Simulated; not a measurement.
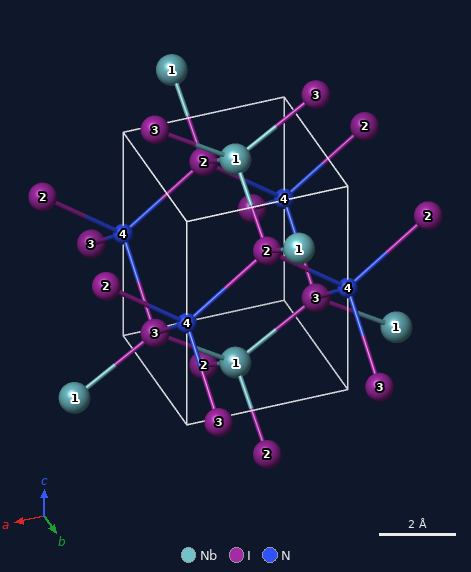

Solid NbI2N (a generated structure, set up in P-4m2) (coarse preliminary run), before the relaxation. Style: ball-and-stick. Shown: the cell of the calculation, from a free direction.

Computed with DFT PBE, scalar-relativistic, plane waves, PAW.

Input
```yaml
crystal:
  lattice:
    - [4.58637566, 0.0, 0.0]
    - [0.0, 4.58637566, 0.0]
    - [0.0, 0.0, 6.47210479]
  atoms:
    - { symbol: Nb, position: [0.5, 0.5, 0.0] }
    - { symbol: I, position: [0.5, 0.0, 0.768475] }
    - { symbol: I, position: [0.0, 0.5, 0.231525] }
    - { symbol: "N", position: [0.0, 0.0, 0.5] }
basis:
  ecutwfc: 420
kpoints:
  mp_grid: { grid: [4, 4, 4] }
hamiltonian:
  xc: pbe
scf:
  occupations: { method: gaussian, width: 0.1 }
  lower_state_search: "off"
output:
  forces: true
  stress: true
  eigenvalues: true
relax:
  adjacent_minimum: "off"
  f_tol: 0.04
  max_steps: 70
  cell: { stress_tol: 0.4 }
```

Run as
```bash
dft run input.yaml --threads 1 --pin off --max-ram 2048MiB --backend cpu --events-out ev --progress --plain --runs-dir out
```

### Predict the outcome.

After 8 accepted moves (9 points after the start) the energy has fallen by 337 meV per atom. The largest force component goes from 0.33 to 0.018 eV/Å. Pressure: −4.61 GPa at the start and 0.05 GPa at the end. At 1 point the geometry stayed and the basis and grid were re-selected for the new cell (energy shift of 1.0 meV per atom at most each time). The largest moves relative to the cell, 0.28 Å, are those of I2 and I3. I2 goes along −c. N and Nb stay in place. The drawn cell changes as follows: a = b 4.586 → 3.665 Å (−20.1 %), c 6.472 → 7.337 Å (+13.4 %); the volume changes by −27.6 %. Among the contacts that change: I2–N4 2.877 → 2.494 Å, Nb1–I2 2.739 → 2.696 Å. Bond angles that change, for instance: I2–Nb1–I2 113.7° → 85.7°, Nb1–I3–Nb1 113.7° → 85.7°, I2–Nb1–I3 107.4° → 122.5°. The space group stays P-4m2 (No. 115).

History of the run:

| step | E − E(0), meV/atom | largest force component, eV/Å | pressure, GPa | volume, Å³/atom | note |
| --- | --- | --- | --- | --- | --- |
| 0 | 0.00 | 0.3322 | -4.61 | 34.035 |  |
| 1 | -147.53 | 0.7109 | -2.85 | 29.675 |  |
| 2 | -229.30 | 0.2586 | -2.52 | 27.132 |  |
| 3 | -246.55 | 0.1967 | 2.89 | 24.493 |  |
| 4 | -275.93 | 0.0788 | 1.49 | 25.129 |  |
| 5 | -304.84 | 0.0496 | 0.05 | 25.371 |  |
| 6 | -328.34 | 0.1934 | 0.50 | 24.889 |  |
| 7 | -335.66 | 0.0314 | -0.03 | 24.537 |  |
| 8 | -336.16 | 0.0180 | 0.00 | 24.641 |  |
| 9 | -337.15 | 0.0179 | 0.05 | 24.641 | same geometry, new basis |

The structure at the end:

```xyz
4
Lattice="3.6652 0.0000 0.0000 0.0000 3.6652 0.0000 0.0000 0.0000 7.3371" Properties=species:S:1:pos:R:3 pbc="T T T"
Nb    1.8326    1.8326    7.3371
I     1.8326    0.0000    5.3602
I     0.0000    1.8326    1.9769
N     0.0000    0.0000    3.6685
```

The end point in the same view:

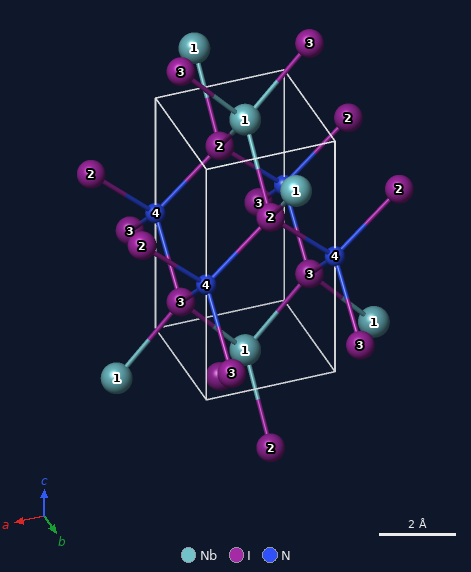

Time and hardware: the PBE cell relaxation behind this (4 atoms in its input) took 59 s on one thread of AMD EPYC 7R13 (Zen 3), with a peak memory of 0.46 GiB. The host was shared, and the program was a development build.
